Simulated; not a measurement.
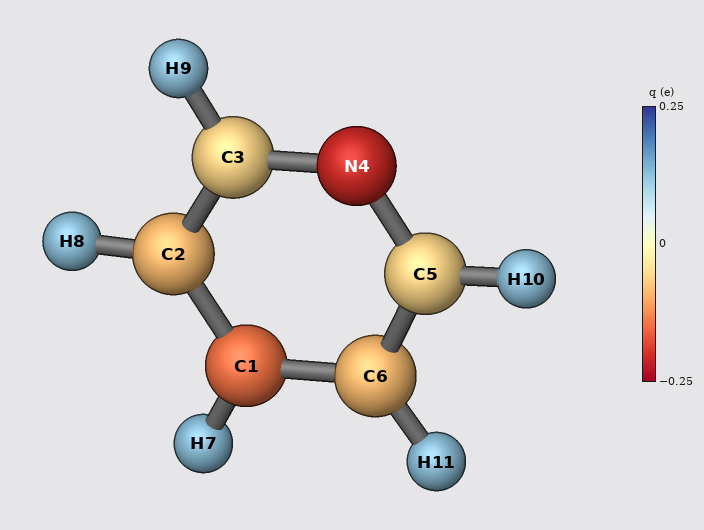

Atoms are coloured by their Mulliken charges. Computed geometry: PBE0-D4/def2-TZVP optimisation. No frequency run is at hand to confirm it as a minimum. Properties computed with RKS PBE0-D4/def2-TZVP.

Which atom carries the highest charge (most positive or least negative)?

H7, H8, H11 (0.13 e).

And the lowest?

N4 (−0.20 e).

List the Mulliken charges.

```tsv
atom	value (e)
C1	−0.14
C2	−0.08
C3	−0.06
N4	−0.20
C5	−0.06
C6	−0.08
H7	0.13
H8	0.13
H9	0.12
H10	0.12
H11	0.13
```

Mulliken values depend strongly on the basis set and can even reverse the polarity of a bond.

The PBE0-D4/def2-TZVP relaxation behind this (11 atoms in its input) took 9 s (wall time) on one NVIDIA H100 GPU, with 2 threads (processor not recorded). The GPU was shared, so the time is rough. The program was a development build.
